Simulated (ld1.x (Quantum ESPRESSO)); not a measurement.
# Pseudopotential generation for hafnium: PAW, PBE

Aim: build the potential from the settings below, then test how well it stands in for the atom: other configurations, scattering, ghost states and the plane-wave cutoff that it needs.

Program: ld1.x (Quantum ESPRESSO) 7.5. Reference atom: PBE, scalar-relativistic, spherical and spin-unpolarised. All values are calculated.

## Step 1: Settings

The settings as typed:

| Quantity | Value |
| --- | --- |
| element | hafnium (Hf, Z = 72) |
| type | PAW |
| frozen core | [Kr] 4d10 |
| valence charge | 26 |
| reference configuration | 4f13 5s2 5p6 5d3 6s2 6p0 |
| partial waves | 5s (bound): rcut 1.45, rcutus 1.80 bohr; 6s (bound): rcut 1.45, rcutus 1.80 bohr; 5p (bound): rcut 1.70, rcutus 1.95 bohr; 6p (bound, empty): rcut 1.70, rcutus 1.95 bohr; 5d (bound): rcut 2.10, rcutus 2.55 bohr; 5d channel at 1.3 Ry: rcut 2.10, rcutus 2.55 bohr; 4f (bound): rcut 0.55, rcutus 0.65 bohr; 4f channel at 0.05 Ry: rcut 0.55, rcutus 0.65 bohr |
| local potential | all-electron potential smoothed inside 0.85 bohr (lloc = -1) |
| core correction | Bessel-smoothed model core, default radius (core density twice the valence density) |
| augmentation charge | PSQ, radius 0.55 bohr |

An earlier all-electron run gives the scale for the radii.

All-electron outer shells of the reference configuration (PBE, scalar-relativistic, ld1.x):

```
shell  level (eV)  outermost node (bohr)  outermost maximum (bohr)
   4p     -388.17                   0.25                      0.46
   4d     -215.42                   0.23                      0.47
   5s      -71.04                   0.55                      1.01
   5p      -38.63                   0.59                      1.15
   4f      -24.62                      –                      0.45
   6s       -5.33                   1.34                      2.82
   5d       -3.71                   0.66                      1.61
   6p       -1.39                   1.62                      3.90
```

## Step 2: Generating the potential

Contents of Hf.in:

```
 &input
   title='Hf', zed=72., rel=1, dft='PBE', iswitch=3,
   config='[Xe] 4f13 5d3 6s2 6p0',
   nld=4, rlderiv=2.75, eminld=-7.0, emaxld=5.0, deld=0.02
 /
 &inputp
   pseudotype=3, lpaw=.true., tm=.true., lloc=-1, rcloc=0.85,
   nlcc=.true., new_core_ps=.true.,
   which_augfun='PSQ', rmatch_augfun=0.55,
   file_pseudopw='Hf.UPF', file_wfcaegen='ae.wfc', file_wfcncgen='nc.wfc', file_beta='beta', file_chi='chi', file_wfcusgen='us.wfc'
 /
8
5S  1  0   2.00   0.00  1.45  1.80  0.0
6S  2  0   2.00   0.00  1.45  1.80  0.0
5P  2  1   6.00   0.00  1.70  1.95  0.0
6P  3  1   0.00   0.00  1.70  1.95  0.0
5D  3  2   3.00   0.00  2.10  2.55  0.0
5D  3  2   0.00   1.30  2.10  2.55  0.0
4F  4  3  13.00   0.00  0.55  0.65  0.0
4F  4  3   0.00   0.05  0.55  0.65  0.0
 &test
   configts(1)='4f13 5s2 5p6 5d3 6s2 6p0'
 /
```

Started as:

```
ld1.x < Hf.in > Hf.out
```

What the program wrote to Hf.out (without the banner and most projector matrices):

```text
     Program LD1 v.7.5
     --------------------------- All-electron run ----------------------------

     Hf
     scalar relativistic calculation

     atomic number is 72.00
     dft =PBE   lsd =0 sic =0 latt =0  beta=0.20 tr2=1.0E-14
     Exchange-correlation= PBE
                           (   1   4   3   4   0   0   0)
     mesh =1271 r(mesh) =  99.31870 a.u. xmin = -7.00 dx = 0.01250
     1 Ry =  13.60569312 eV, c = 137.03599908

     n l     nl                  e(Ry)          e(Ha)          e(eV)
     1 0     1S 1( 2.00)     -4799.2147     -2399.6073    -65296.6423
     2 0     2S 1( 2.00)      -821.2987      -410.6494    -11174.3381
     2 1     2P 1( 6.00)      -721.1616      -360.5808     -9811.9032
     3 0     3S 1( 2.00)      -187.7212       -93.8606     -2554.0770
     3 1     3P 1( 6.00)      -157.8115       -78.9057     -2147.1344
     4 0     4S 1( 2.00)       -38.3575       -19.1787      -521.8802
     4 1     4P 1( 6.00)       -28.5297       -14.2649      -388.1665
     3 2     3D 1(10.00)      -122.4283       -61.2141     -1665.7214
     5 0     5S 1( 2.00)        -5.2215        -2.6108       -71.0427
     5 1     5P 1( 6.00)        -2.8393        -1.4197       -38.6310
     4 2     4D 1(10.00)       -15.8334        -7.9167      -215.4247
     4 3     4F 1(13.00)        -1.8096        -0.9048       -24.6215
     5 2     5D 1( 3.00)        -0.2725        -0.1363        -3.7080
     6 0     6S 1( 2.00)        -0.3920        -0.1960        -5.3338
     6 1     6P 1( 0.00)        -0.1019        -0.0510        -1.3869

     final scf error:  8.6E-15 reached in  22 iterations

     Etot =  -30155.154108 Ry,  -15077.577054 Ha, -410281.772868 eV

     Ekin =   33045.929747 Ry,   16522.964874 Ha,  449612.779107 eV
     Encl =  -74357.911428 Ry,  -37178.955714 Ha,-1011690.924156 eV
     Eh   =   11770.969763 Ry,    5885.484881 Ha,  160152.202349 eV
     Exc  =    -614.142190 Ry,    -307.071095 Ha,   -8355.830169 eV

     normalization and overlap integrals

     s(1S/1S) =  1.000000  <r> =   0.0190  <r2> =    0.0005  r(max) =   0.0120
     s(2S/2S) =  1.000000  <r> =   0.0804  <r2> =    0.0076  r(max) =   0.0679
     s(2P/2P) =  1.000000  <r> =   0.0717  <r2> =    0.0063  r(max) =   0.0556
     s(3S/3S) =  1.000000  <r> =   0.2087  <r2> =    0.0498  r(max) =   0.1917
     s(3P/3P) =  1.000000  <r> =   0.2085  <r2> =    0.0504  r(max) =   0.1893
     s(4S/4S) =  1.000000  <r> =   0.4676  <r2> =    0.2468  r(max) =   0.4375
     s(4P/4P) =  1.000000  <r> =   0.4966  <r2> =    0.2806  r(max) =   0.4599
     s(3D/3D) =  1.000000  <r> =   0.1890  <r2> =    0.0419  r(max) =   0.1550
     s(5S/5S) =  1.000000  <r> =   1.1185  <r2> =    1.4068  r(max) =   1.0109
     s(5P/5P) =  1.000000  <r> =   1.3124  <r2> =    1.9567  r(max) =   1.1455
     s(4D/4D) =  1.000000  <r> =   0.5329  <r2> =    0.3292  r(max) =   0.4716
     s(4F/4F) =  1.000000  <r> =   0.6516  <r2> =    0.5398  r(max) =   0.4486
     s(5D/5D) =  1.000000  <r> =   2.2605  <r2> =    6.3150  r(max) =   1.6053
     s(6S/6S) =  1.000000  <r> =   3.3428  <r2> =   12.7606  r(max) =   2.8175
     s(6P/6P) =  1.000000  <r> =   4.9938  <r2> =   29.2099  r(max) =   3.8994

     ------------------------ End of All-electron run ------------------------

     --------------------- Generating PAW atomic setup --------------------

      Generating local potential from pseudized AE potential:
      Matching radius rcloc =   0.8500

      Local pseudo, rcloc= 0.859 Estimated cut-off energy=    33.50 Ry

      Computing core charge for nlcc:

       r > 0.56 : true rho core
      Core charge pseudized with two Bessel functions
      Integrated core pseudo-charge :  26.04
      Wfc-us  5S rcutus= 1.819  Estimated cut-off energy=    16.77 Ry
      Wfc-us  6S rcutus= 1.819  Estimated cut-off energy=    33.79 Ry
      Wfc-us  5P rcutus= 1.961  Estimated cut-off energy=    22.02 Ry
      Wfc-us  6P rcutus= 1.961  Estimated cut-off energy=    39.93 Ry
      Wfc-us  5D rcutus= 2.581  Estimated cut-off energy=    17.33 Ry
      Wfc-us  5D rcutus= 2.581  Estimated cut-off energy=    30.95 Ry
      Wfc-us  4F rcutus= 0.653  Estimated cut-off energy=   365.48 Ry
      Wfc-us  4F rcutus= 0.653  Estimated cut-off energy=   372.87 Ry

     Required augmentation: PSQ   radius:    0.550000

     Q pseudized with Bessel functions
     Expected ecutrho=    2089.7706 due to l1=  3   l2=  3

     Estimated PAW energy =-1150.090203 Ryd

     The PAW screened D coefficients
    27.56160    14.63152     0.00000     0.00000     0.00000     0.00000
     0.00000     0.00000
    14.63152     7.59707     0.00000     0.00000     0.00000     0.00000
     0.00000     0.00000
     0.00000     0.00000     4.29244     2.31257     0.00000     0.00000
     0.00000     0.00000
     0.00000     0.00000     2.31257     1.00505     0.00000     0.00000
     0.00000     0.00000
     0.00000     0.00000     0.00000     0.00000     0.09676     0.63304
     0.00000     0.00000
     0.00000     0.00000     0.00000     0.00000     0.63304     0.77438
     0.00000     0.00000
     0.00000     0.00000     0.00000     0.00000     0.00000     0.00000
   -11.45526    -7.40855
     0.00000     0.00000     0.00000     0.00000     0.00000     0.00000
    -7.40855    -4.78540

     The PAW descreened D coefficients (US)
     6.11830     1.07620     0.00000     0.00000     0.00000     0.00000
     0.00000     0.00000
     1.07620    -0.31838     0.00000     0.00000     0.00000     0.00000
     0.00000     0.00000
     0.00000     0.00000     5.39531    -0.22095     0.00000     0.00000
     0.00000     0.00000
     0.00000     0.00000    -0.22095    -1.95641     0.00000     0.00000
     0.00000     0.00000
     0.00000     0.00000     0.00000     0.00000     2.26217     1.19426
     0.00000     0.00000
     0.00000     0.00000     0.00000     0.00000     1.19426    -0.13308
     0.00000     0.00000
     0.00000     0.00000     0.00000     0.00000     0.00000     0.00000
     7.32574    12.43232
     0.00000     0.00000     0.00000     0.00000     0.00000     0.00000
    12.43232    -4.39433

     ------------------- End of pseudopotential generation -------------------

     [... the all-electron block is printed once more ...]


     Computing logarithmic derivative in   2.76517
     Computing logarithmic derivative in   2.76517
     Computing the partial wave expansion
     R is outside the sphere for l=    0 j= 0.00
     R is outside the sphere for l=    0 j= 0.00
     R is outside the sphere for l=    1 j= 0.00
     R is outside the sphere for l=    1 j= 0.00
     R is outside the sphere for l=    2 j= 0.00
     R is outside the sphere for l=    2 j= 0.00
     R is outside the sphere for l=    3 j= 0.00
     R is outside the sphere for l=    3 j= 0.00

     ---------------------- Testing the pseudopotential ----------------------

     Hf
     scalar relativistic calculation

     atomic number is 72.00   valence charge is 26.00
     dft = SLA  PW   PBX  PBC   lsd =0 sic =0 latt =0  beta=0.20 tr2=1.0E-14
     mesh =1271 r(mesh) =  99.31870 xmin = -7.00 dx = 0.01250

     n l     nl             e AE (Ry)        e PS (Ry)    De AE-PS (Ry)
     4 3     4F   1(13.00)       -1.80965       -1.80966        0.00001
     1 0     5S   1( 2.00)       -5.22154       -5.22153       -0.00001
     2 1     5P   1( 6.00)       -2.83933       -2.83931       -0.00001
     3 2     5D   1( 3.00)       -0.27254       -0.27253       -0.00001
     2 0     6S   1( 2.00)       -0.39203       -0.39202       -0.00001
     3 1     6P   1( 0.00)       -0.10194       -0.10193       -0.00000

     eps = 5.9E-15  iter = 13

     Etot =  -30155.154108 Ry,  -15077.577054 Ha, -410281.772868 eV
     Etotps = -1150.089914 Ry,    -575.044957 Ha,  -15647.770437 eV

     Ekin =    1069.297319 Ry,     534.648659 Ha,   14548.531175 eV
     Encl =   -2175.998165 Ry,   -1087.999082 Ha,  -29605.963265 eV
     Ehrt =     570.752829 Ry,     285.376414 Ha,    7765.487840 eV
     Ecxc =    -614.141897 Ry,    -307.070949 Ha,   -8355.826187 eV
     (Ecc =    -113.883827 Ry,     -56.941914 Ha,   -1549.468403 eV)

     ---------------------- End of pseudopotential test ----------------------
```

Run time: 1.6 s. Hardware: 1 thread of Neoverse-V1, shared host. (Generation and the later configuration tests together.)

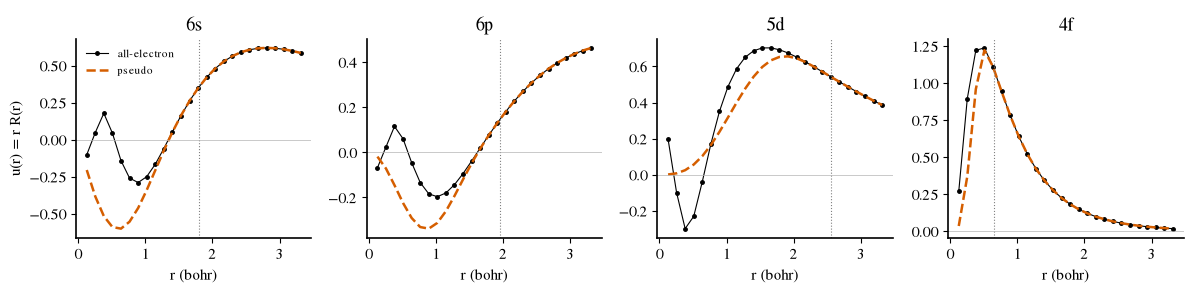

Bound waves of the atom and their pseudo partners (6s, 6p, 5d, 4f), with the matching radii dotted. The curves join 26 sampled radii, too few to resolve the innermost nodes.

## Step 3: Configuration tests

Contents of Hf.test.in:

```
 &input
   title='Hf', zed=72., rel=1, dft='PBE', iswitch=2,
   config='[Xe] 4f13 5d3 6s2 6p0'
 /
 &test
   file_pseudo='Hf.UPF', nconf=8,
   configts(1)='4f13 5s2 5p6 5d3 6s2 6p0',
   configts(2)='4f14 5s2 5p6 5d2 6s2 6p0',
   configts(3)='4f14 5s2 5p6 5d2 6s1 6p0',
   configts(4)='4f14 5s2 5p6 5d2 6s0 6p0',
   configts(5)='4f14 5s2 5p6 5d1 6s2 6p0',
   configts(6)='4f14 5s2 5p6 5d1 6s2 6p1',
   configts(7)='4f14 5s2 5p6 5d3 6s0 6p0',
   configts(8)='4f13 5s2 5p6 5d3 6s1 6p0'
 /
```

Started as:

```
ld1.x < Hf.test.in > Hf.test.out
```

Hf.test.out, the pseudopotential blocks:

```text
     ---------------------- Testing the pseudopotential ----------------------

     Hf
     scalar relativistic calculation

     atomic number is 72.00   valence charge is 26.00
     dft =SLA  PW   PBX  PBC   lsd =0 sic =0 latt =0  beta=0.20 tr2=1.0E-14
     mesh =1271 r(mesh) =  99.31870 xmin = -7.00 dx = 0.01250

     n l     nl             e AE (Ry)        e PS (Ry)    De AE-PS (Ry)
     4 3     4F   1(13.00)       -1.80965       -1.80966        0.00001
     1 0     5S   1( 2.00)       -5.22154       -5.22153       -0.00001
     2 1     5P   1( 6.00)       -2.83933       -2.83931       -0.00001
     3 2     5D   1( 3.00)       -0.27254       -0.27253       -0.00001
     2 0     6S   1( 2.00)       -0.39203       -0.39202       -0.00001
     3 1     6P   1( 0.00)       -0.10194       -0.10193       -0.00000

     eps = 3.5E-15  iter = 13

     Etot =  -30155.154108 Ry,  -15077.577054 Ha, -410281.772868 eV
     Etotps = -1150.089914 Ry,    -575.044957 Ha,  -15647.770438 eV

     Ekin =    1069.297319 Ry,     534.648659 Ha,   14548.531173 eV
     Encl =   -2175.998165 Ry,   -1087.999082 Ha,  -29605.963265 eV
     Ehrt =     570.752829 Ry,     285.376414 Ha,    7765.487840 eV
     Ecxc =    -614.141897 Ry,    -307.070949 Ha,   -8355.826187 eV
     (Ecc =    -113.883827 Ry,     -56.941914 Ha,   -1549.468403 eV)

     ---------------------- End of pseudopotential test ----------------------
```

7 tests gave no usable energy difference (4f14 5s2 5p6 5d2 6s2 6p0; 4f14 5s2 5p6 5d2 6s1 6p0; 4f14 5s2 5p6 5d2 6s0 6p0; 4f14 5s2 5p6 5d1 6s2 6p0; others); the test run stopped with "negative rho".

## Step 4: Scattering by logarithmic derivatives

Taken from the files of the generation run. The phase is arctan(r·u′/u) with u = r·R, unwrapped, with energies in Ry. A pole is an energy at which the radial function vanishes at the test radius. The pseudo phase is shifted by a multiple of π to meet the all-electron one at the reference energy. Levels narrower than the energy grid can be missing from the poles. Left out: p, d, where the overlap operator is not positive , so their phases aren't trusted. The last column is the largest difference on the grid between −1 and +1 Ry.

```tsv
channel	radius (bohr)	reference (Ry)	poles AE	poles PS	window around the reference with phases within 0.05 rad (Ry)	largest difference near zero (rad)
s	2.77	-0.39	-5.20, 2.01	-5.20, 2.03	below 4.8	0.001
f	2.77	-1.81	-1.81, 3.57	-1.81, 3.57	the whole range	0.000
```

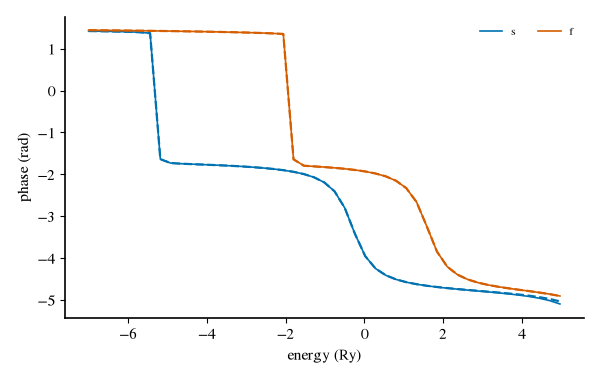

All-electron (solid) and pseudo (dashed) phases against energy.

## Step 5: Plane-wave convergence, by spherical Bessel functions

A separate test, outside the generator: the pseudo-atom's Hamiltonian at the reference potential is diagonalised in spherical Bessel functions j_l(qr) that vanish at 20 bohr, with q² up to the cutoff.

No cutoffs are read. The overlap operator is not positive in p, d (lowest eigenvalue -1.165), so the test is not defined there. Ghost test: ghost state, bound below the all-electron valence or empty levels of the same l: s at -202.2 eV (p, d not tested).

## Step 6: What came out

| quantity | value |
| --- | --- |
| cutoffs | not determined |
| bound ghosts | s at -202.17 eV |
| configuration tests | no usable energy difference |
| largest phase difference near zero energy, channels read | 0.001 rad |
| lowest eigenvalue of the overlap (Bessel basis) | -1.165 (d) |
| density cutoff estimated by the generator | 2090 Ry |

In words: It has a bound ghost (s), a state that the atom doesn't have, and that rules the file out. The overlap operator is not positive definite in p, d, so a plane-wave run would break down once the basis is large enough. The test run broke off, so later configurations gave nothing; no test gave an energy difference. No cutoffs are read. Near zero energy the phases of the channels with partial waves that could be evaluated agree within 0.001 rad.
